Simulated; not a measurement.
**Single-point calculation of C**

The run: single-point calculation of C (slab, 2 atoms in the cell). Method and program: DFT PBE, scalar-relativistic, plane waves, PAW, no spin polarisation.

Figures and captions count atoms from 1; the log counts them from 0 in places.

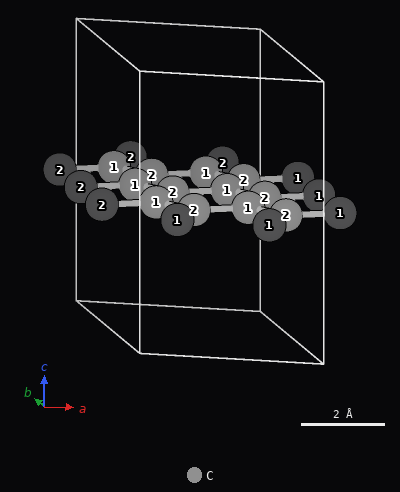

Figure 1. The structure as given in the input (ball-and-stick view of the 2 × 3 repeat of the cell, with the vacuum cut short, seen slightly off an axis; neighbours outside the cell are drawn fainter; atoms are numbered from 1 in the order of the input). Near neighbours in the crystal (not all of them lie inside the picture): C has 3 C at 1.36 Å.

Key numbers:

```csv
quantity,value
outcome,converged
electrons treated,8
free energy,−501.5210 eV
"work function, top face",3.79 eV
"work function, bottom face",3.79 eV
Fermi energy,−3.788 eV
gap on the k-point mesh,none (metallic)
work function (upper face),3.79 eV
largest force (length of the vector),under 0.001 eV/Å
hardware,"1 thread of Intel Xeon @ 2.50GHz (Skylake/Cascade Lake), 32 GiB of memory available, shared host"
wall time,5 s
peak memory,0.43 GiB
```

Remarks:

Warnings of the run: the exchange-correlation potential is rough where the density is thin.

The input:
```yaml
crystal:
  lattice:
    - [2.347, 0.0, 0.0]
    - [-1.1735, 2.0325616227, 0.0]
    - [0.0, 0.0, 28.0]
  atoms:
    - { symbol: C, position: [0.3333333333, 0.6666666667, 0.5] }
    - { symbol: C, position: [0.6666666667, 0.3333333333, 0.5] }
  periodic: [true, true, false]
basis:
  ecutwfc: 420
kpoints:
  mp_grid: { grid: [21, 21, 1] }
hamiltonian:
  xc: pbe
scf:
  occupations: { method: gaussian, width: 0.1 }
output:
  forces: true
  stress: true
  eigenvalues: true
  write_density: true
  write_potential: true
  elf: true
  volumetric_format: npy
```

Launched with:
```bash
dft run input.yaml --threads 1 --pin off --max-ram 3072MiB --backend cpu --events-out ev --progress --plain --runs-dir out
```

What the program printed:
```
Engine: dft, x86_64-unknown-linux-gnu
Pseudopotentials: kind: paw
Pseudopotential: C, paw, valence charge 4, recommended cutoff 420 eV (normal), C.paw
Functional definition: PBE
  parameter kappa = 0.804
  parameter beta = 0.06672455060314922
  exchange = pbe_x(kappa = kappa, mu = beta*pi^2/3)
  correlation = pbe_c(beta = beta)
Crystal: 2 atoms, lattice volume = 133.572 Å³
Basis set: ecut = 420 eV, 2529 PW (Γ), exchange–correlation on 32×32×384 points (8 copies of the dense FFT grid, shifted against one another)
Bands: 8, of which v1, the nominal top of the filled ones, is band 4 counted from 1 (3 counted from 0)
Symmetry: 24 space group operations
Space group: P6/mmm (ITA 191), of the structure as read, at distance tolerance 5.1e-5 Å
k-points: 48 of 441
Non-local potential: C, projectors of the file, l = 0: 2, l = 1: 2, l = 2: 1
PAW form: soft (Blöchl's): semilocal exchange-correlation on the pseudo side does not see the compensation charge
PAW one-centre angular grid: C, 110 points (default); XC on 64 Gauss nodes
Initial density: superposition of atomic densities (neutral atoms: chi_scale 0, normalization atom), corrected by the library's trained network
Initial wavefunctions: pseudopotential atomic-orbital guess
Functional: x = pbe(κ = 0.804, μ = 0.2195149727645171), c = pbe(β = 0.06672455060314922)
SCF iter   1: F=—  HF=-501.518892 eV  |F-HF|=—  |Δ(HF+E_count)|=         —  Δρ=8.45e-4  dr2=1.11e-3  ethr=1.77e-3  ⟨swp⟩=8.2  Hψ=3701  notcnv=0  defer=1
preconditioner: auto → LDOS  [metal: Δε(μ)=0.000 eV  Ē_g=16.730 eV  σ=0.100 eV  W_gap=0.00  n_scr=14 (ndim 8)  ℏωp=9.1 eV  f_vac=0.832  D(μ)=0.10/eV (n_scr^D=2)  β→1.0]
SCF iter   2: F=—  HF=-501.521023 eV  |F-HF|=—  |Δ(HF+E_count)|=   2.13e-3  Δρ=1.02e-4  dr2=2.13e-5  ethr=1.38e-5  ⟨swp⟩=3.9  Hψ=1382  notcnv=0  defer=1
SCF iter   3: F=—  HF=-501.521045 eV  |F-HF|=—  |Δ(HF+E_count)|=   2.25e-5  Δρ=4.46e-5  dr2=3.26e-6  ethr=2.66e-7  ⟨swp⟩=3.0  Hψ=716  notcnv=0
iter 4 did not close the SCF: its close was put off for the readings that it lacked (scf_convergence_deferred on its scf_iter line)
SCF iter   4: F=-501.521046 eV  HF=-501.521045 eV  |F-HF|=1.16e-7  |Δ(HF+E_count)|=   6.16e-8  Δρ=4.67e-6  dr2=9.54e-9  ethr=4.08e-8  ⟨swp⟩=2.8  Hψ=670  notcnv=0
iter 5 did not close the SCF: its close was put off for the readings that it lacked (scf_convergence_deferred on its scf_iter line)
SCF iter   5: F=-501.521046 eV  HF=-501.521046 eV  |F-HF|=1.12e-9  |Δ(HF+E_count)|=   1.13e-7  Δρ=2.09e-7  dr2=5.14e-11  ethr=1.19e-10  ⟨swp⟩=3.5  Hψ=772  notcnv=0
SCF iter   6: F=-501.521046 eV  HF=-501.521046 eV  |F-HF|=9.78e-12  |Δ(HF+E_count)|=   1.11e-9  Δρ=2.90e-8  dr2=3.31e-13  ethr=1.00e-12  ⟨swp⟩=12.6  Hψ=3577  notcnv=0
SCF 1 converged in 6 iterations: F = -501.521046 eV  dr2 = 3.31e-13
  greatest PAW one-centre occupation: 0.708 electrons in one spin orbital (limit 2), on the C atom at site 1 (counted from 0), in its partial waves of l = 0
```

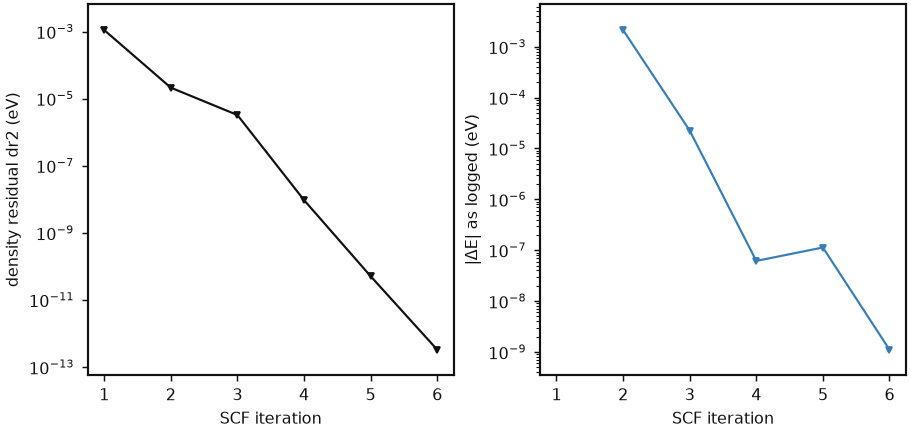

Figure 2. Convergence of the self-consistent field: density residual dr2 and size of the energy change against the SCF iteration. The residual falls at every step.

```
WARN: The output density's exchange-correlation potential varies sharply where the density is thin. Do not read a vacuum level from v_tot or v_xc, or from such a field of the output density. On a cell that repeats whose density bears no net charge and no dipole along the vacuum's axis use v_es (v_loc + v_h of the components); under efield.dipole_correction with no amplitude use v_es + v_field, which holds any external_charges[].barrier, or the levels of the report's work_function block, which leave it out; under a non-zero efield.amplitude the vacuum is tilted and has no level; on a cell that repeats and bears such a dipole with no correction it is tilted too, and efield.dipole_correction with no amplitude gives each side of its ramp a level where efield: is served; in a cell that repeats whose density bears a net charge (total_charge, or a fill off its count) it is curved and has none; of a slab under crystal.periodic whose density bears no net charge use v_es, which has a level on each side, short of where the two are joined; of another it falls or rises all the way out and has none; of a slab beside external_charges read slab_vacuum_level instead, which it has where they leave it neutral. The grid or the basis barely resolves most such structure, and the values can differ between equally converged runs; as a rule a tighter scf.convergence.dr2_threshold does not remove it. Where the density itself ripples (under the LDA too) a higher basis.ecutwfc lessens it. The files hold the spikes' plane waves up to the density's cutoff. Files: v_tot_of_output_density and the like, and their columns of v_z.tsv (output.write_potential); v_xc_of_output_density and the like, and their columns of v_comp_z.tsv (output.write_potential_components). Measured: with its Gaussian average of σ = 0.25 Å subtracted twice, the exchange-correlation potential is over 0.1 eV at 7 of the grid points where the equally averaged density (valence and model cores) is under 1e-3 e/Å³, and 0.180 eV at the most among them, at an averaged density of 1.0e-8 e/Å³. See output.write_potential in the manual, Limitations
SCF converged after 6 iterations
Free energy (F): -501.521046 eV
Harris-Foulkes:  -501.521046 eV  (|F-HF|=9.78e-12)
Internal energy: -501.520534 eV  (E = F + TS)
E sigma→0 (E₀):  -501.520790 eV
Entropy (-TS):   -0.000512 eV (-0.256 meV/atom)
Fermi energy:    -3.788063 eV
--- Per-component energies (eV) ---
  E_band       = -108.100683
  E_kinetic    = 190.928798
  E_local      = -8050.365613  (includes V_loc(G=0)·N_el)
  E_nonlocal   = 57.052998
  E_hartree    = 3915.453980
  E_xc         = -98.342952
  E_vxc        = -121.882887  (∫ρ·V_xc dr)
  E_paw        = -199.617805  (= ΣΔE_a)
  E_vpaw       = -14.741946  (= ΣTr[D̂ρ^β])
  E_aug_tail   = 0.000020  (compensation charges beyond the density's cutoff)
  E_ewald      = 3683.370042
  E_smearing   = -0.000512  (= −TS)
  E_closure    = 0.000000  (closes the sum)
  Σ components = -501.521046   (vs F -501.521046, Δ=0.00e0)
--- Forces (eV/Å), atoms counted from 1 ---
  atom   1  C     -0.00000000    -0.00000000     0.00000000
  atom   2  C     -0.00000000     0.00000000    -0.00000000
  max |Σ_I F_I| component: 1.48e-16 eV/Å
--- 2D stress c σ (N/m, compression-positive) ---
       25.519246      -0.000000       0.000000
       -0.000000      25.519246       0.000000
        0.000000       0.000000       0.000000
  P = ½ c Tr σ = 25.5192 N/m
--- Band table (eV; the first three rows and the last of 48) ---
  k-point 0: bands = ["-24.5317", "-12.4628", "-6.7465", "-6.7465", "-1.0110 (-1.0111°)", "-0.2201 (-0.2254°)", "0.2935", "0.4541"]
  k-point 1: bands = ["-24.4734", "-12.3905", "-6.9802", "-6.8822", "-0.9310 (-0.9310°)", "-0.1384 (-0.1437°)", "0.3758", "0.5363"]
  k-point 2: bands = ["-24.2987", "-12.1744", "-7.6386", "-7.2525", "-0.6907 (-0.6907°)", "0.1065 (0.1013°)", "0.6226", "0.7827"]
  k-point 47: bands = ["-16.8222", "-16.8222", "-15.4914", "-3.7881", "-3.7881", "7.0508", "10.0029", "10.0029"]
  ° read free of the cell's end (the report's vacuum.weakly_bound_levels)
```

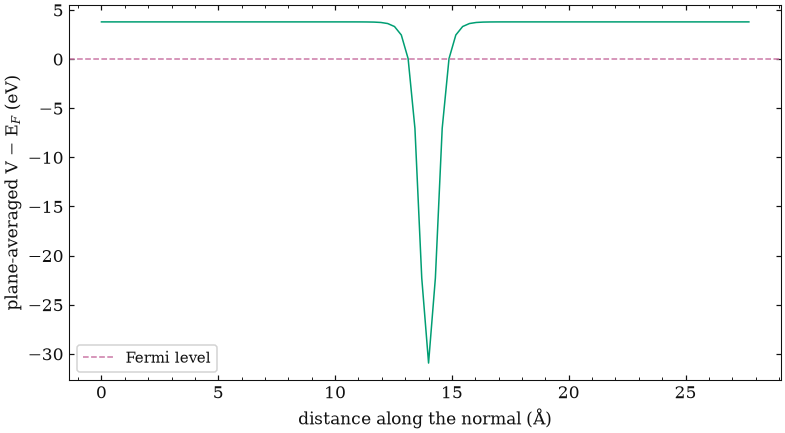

Figure 3. Plane average of the electrostatic potential energy of an electron across the cell, from the Fermi level. The vacuum level lies 3.79 eV above the Fermi level.

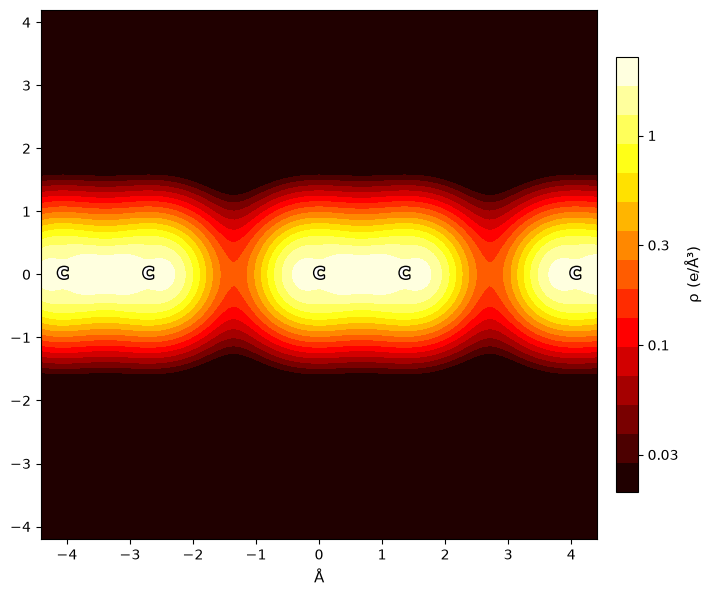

Figure 4. Valence charge density (pseudo) on the (110) plane of the calculation cell, a cut from vacuum to vacuum. The section cuts through C sites. C–C (1.36 Å): the density is about 2.3 e/Å³ at the midpoint, a local maximum along the line. The density dies away to nearly zero in the vacuum. Core electrons are frozen (PAW), so the fields are smoothed inside the atomic spheres.

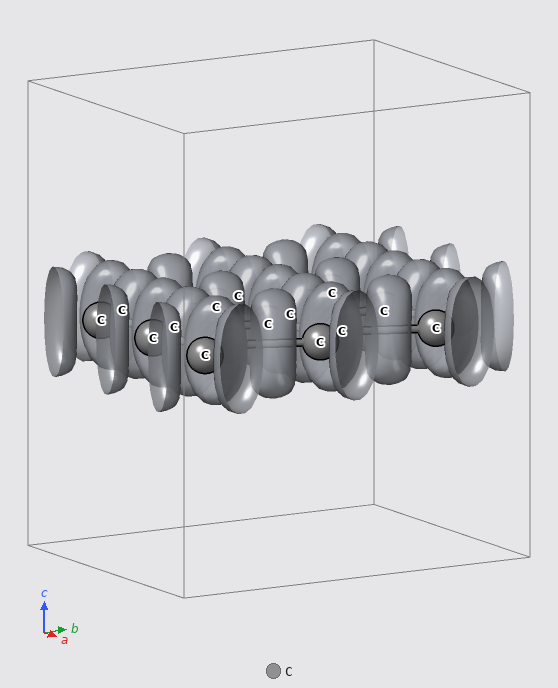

Figure 5. Isosurface of the electron localisation function at 0.75 (grey), seen slightly off an axis. Only the valence region is drawn (cores and ρ < 0.01 e/Å³ removed). Sticks mark near contacts. Counts are for one cell; the picture repeats the cell along the surface.  Values along the shortest contacts: C–C (1.36 Å): the ELF peaks at about 0.95 between the atoms; a multiple bond by its length, whose ELF region spreads away from the axis.
